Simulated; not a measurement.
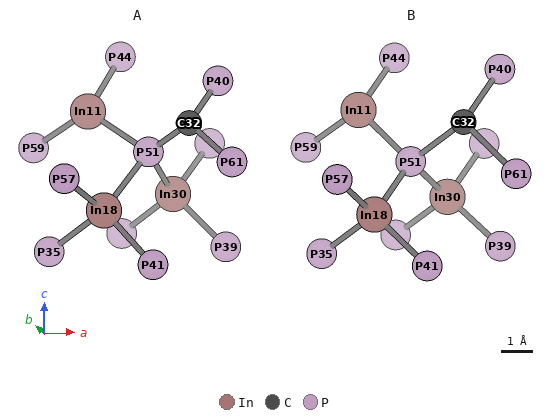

Two geometries of a defect cell of composition In₃₁CP₃₂ (cell charge −1), drawn at one scale. One is the start of a relaxation, the other its converged end. A ball-and-stick model of the atoms within 4.2 Å of the atom that moves most (axes of the cell of the calculation (origin shifted)), seen slightly off an axis.

Computed with DFT, PBEsol, PAW, plane waves. (plane-wave cutoff 420 eV; k-point mesh 1 × 1 × 1; mesh shifted by (0.25, 0.25, 0.25); no spin polarisation; atoms relaxed in a fixed cell; force threshold 0.03 eV/Å; at most 80 steps)

**Which geometry has the lower energy?**

Structure A is the relaxed one. After 6 geometry steps the energy has fallen by 2.457 eV per cell of the calculation. The largest force component goes from 1.2 to 0.0062 eV/Å. A P atom moves most: 0.58 Å along [1 −1 1]. Largest moves by element: P 0.58 Å, In 0.24 Å, C 0.05 Å. The cell stays as it was. Among the contacts that change: C–P 2.588 → 2.002 Å, C–P 2.526 → 2.002 Å, In–P 2.507 → 2.607 Å, In–P 2.506 → 2.586 Å. Bond angles that change, for instance: P–In–P 108.6° → 121.7°, In–P–In 110.5° → 97.6°, P–In–P 108.2° → 121.1°.

Limits of the set-up: the cell is charged, on a uniform background, and energies carry no finite-size correction.

Time and hardware: the PBEsol relaxation behind this (64 atoms in its input) needed 11 s of wall time on one NVIDIA GB300 GPU, with 8 threads of Arm Neoverse V2. Launch command: `dft run in.yaml --threads 8 --pin off --max-ram 118750MiB --runs-dir r --events-out ev --progress --plain --backend cuda --devices 0,`. The host was shared, so the time is rough. The program was a development build.
